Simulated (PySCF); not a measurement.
## C₃H₇P: NMR shielding calculation

C₃H₇P, computed with GIAO B3LYP/pcSseg-2 NMR shielding, non-relativistic, gas phase (PySCF 2.14.0).

The geometry comes from this level: PBE0-D3(BJ)/def2-SVP. Figures and captions count atoms from 1; the log counts them from 0 in places.

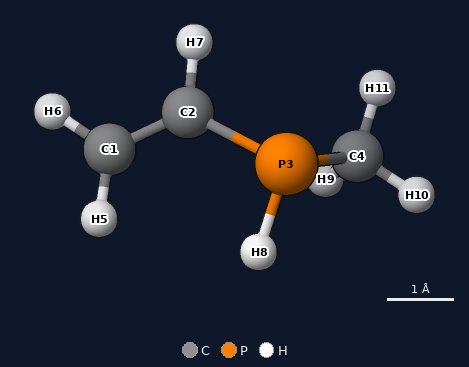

Fig. 1: The input geometry (ball-and-stick view, seen at a tilt; atoms are numbered from 1 in the order of the input).

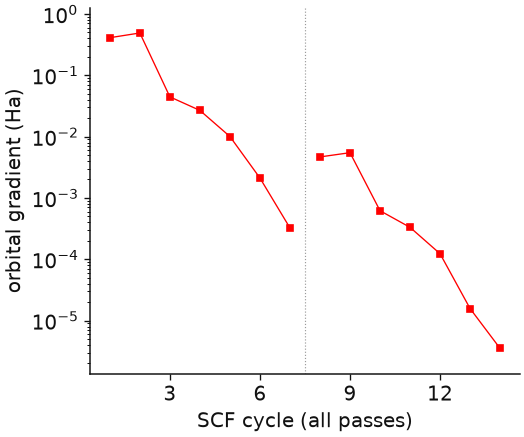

Fig. 2: Convergence of the self-consistent field: orbital gradient against the SCF cycle. The dotted line marks the change from a coarse to the final integration grid. The first 7 cycles use a coarse grid, the final grid takes over at cycle 8, and the field converges after 14 cycles in all.

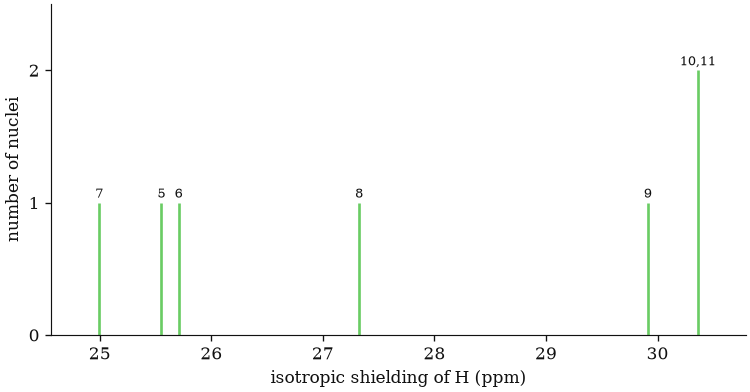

Fig. 3: Isotropic shieldings of the hydrogen nuclei in this fixed geometry, labelled by atom number; shielding grows to the right, so chemical shift grows to the left. The least shielded is H7 (25.0 ppm), the most shielded H11 (30.4 ppm).

The input that produced these results follows, with the program's output.

Input:
```
{"job": {"kind": "nmr", "xc": "B3LYP", "basis": "pcSseg-2", "pop": false}, "charge": 0, "multiplicity": 1}
C      1.984018    -0.177144    -0.642964
C      1.004066    -0.336934     0.251338
P     -0.268015     0.885058     0.703342
C     -1.803957    -0.016854     0.177782
H      2.054097     0.720159    -1.266825
H      2.760051    -0.936586    -0.781516
H      0.986069    -1.253069     0.857620
H     -0.121917     1.722398    -0.445374
H     -1.736555    -0.429247    -0.839033
H     -2.659240     0.672749     0.237038
H     -1.992230    -0.838106     0.885658
```

The first line tells a small driver script what to run in PySCF; the rest is the geometry in Å.

Launch command:
```bash
OMP_NUM_THREADS=1 python <driver script> task.json out
```

Output:
```
coarse grid: 9224 points
cycle   1  E = -459.8940869876  dE =  1.152e-01  |g| = 4.103e-01  |ddm| = 2.177e+00
cycle   2  E = -459.8726592121  dE =  2.143e-02  |g| = 4.897e-01  |ddm| = 6.333e-01
cycle   3  E = -459.9366762714  dE = -6.402e-02  |g| = 4.448e-02  |ddm| = 3.697e-01
cycle   4  E = -459.9370461926  dE = -3.699e-04  |g| = 2.676e-02  |ddm| = 8.207e-02
cycle   5  E = -459.9371989380  dE = -1.527e-04  |g| = 1.004e-02  |ddm| = 2.278e-02
cycle   6  E = -459.9372255216  dE = -2.658e-05  |g| = 2.113e-03  |ddm| = 1.012e-02
cycle   7  E = -459.9372264850  dE = -9.634e-07  |g| = 3.243e-04  |ddm| = 2.171e-03
final grid: 83160 points
cycle   8  E = -459.9459327954  dE = -5.618e-05  |g| = 4.666e-03  |ddm| = 3.098e-02
cycle   9  E = -459.9459302116  dE =  2.584e-06  |g| = 5.470e-03  |ddm| = 6.540e-03
cycle  10  E = -459.9459379412  dE = -7.730e-06  |g| = 6.194e-04  |ddm| = 4.049e-03
cycle  11  E = -459.9459380054  dE = -6.420e-08  |g| = 3.316e-04  |ddm| = 7.634e-04
cycle  12  E = -459.9459380294  dE = -2.394e-08  |g| = 1.231e-04  |ddm| = 2.654e-04
cycle  13  E = -459.9459380333  dE = -3.907e-09  |g| = 1.572e-05  |ddm| = 1.208e-04
cycle  14  E = -459.9459380334  dE = -6.708e-11  |g| = 3.517e-06  |ddm| = 1.626e-05
converged SCF energy = -459.9459380334

GIAO shielding tensors (ppm)
atom      isotropic    diamagn.    paramagn.     s11        s22        s33       span
  0 C       48.326     250.495    -202.169    -69.344     66.367    147.955    217.299
  1 C       25.221     256.174    -230.953   -101.438     26.135    150.965    252.403
  2 P      342.953     965.290    -622.337    279.663    321.909    427.286    147.623
  3 C      168.968     244.209     -75.241    156.233    170.756    179.915     23.682
  4 H       25.553      31.576      -6.023     22.420     24.924     29.314      6.893
  5 H       25.707      29.940      -4.233     22.404     24.815     29.902      7.498
  6 H       24.995      32.017      -7.022     22.300     24.901     27.783      5.483
  7 H       27.324      31.557      -4.233     24.095     27.197     30.681      6.585
  8 H       29.913      31.007      -1.095     25.589     28.337     35.812     10.223
  9 H       30.356      29.764       0.592     26.462     27.569     37.036     10.574
 10 H       30.367      30.747      -0.380     26.792     28.254     36.054      9.262
```

Key numbers:

```csv
quantity,value
outcome,converged
total energy,−459.945938 hartree
HOMO,−6.43 eV
LUMO,−0.60 eV
dipole moment,1.15 D
"isotropic shielding, C",25.2 to 169.0 ppm
"isotropic shielding, P",343.0 ppm
"isotropic shielding, H",25.0 to 30.4 ppm
hardware,"1 CPU thread, shared host"
wall time,14 s
peak memory,1 GiB
```

Hardware used: one thread of Intel Xeon 6975P-C. The machine was shared with other jobs.
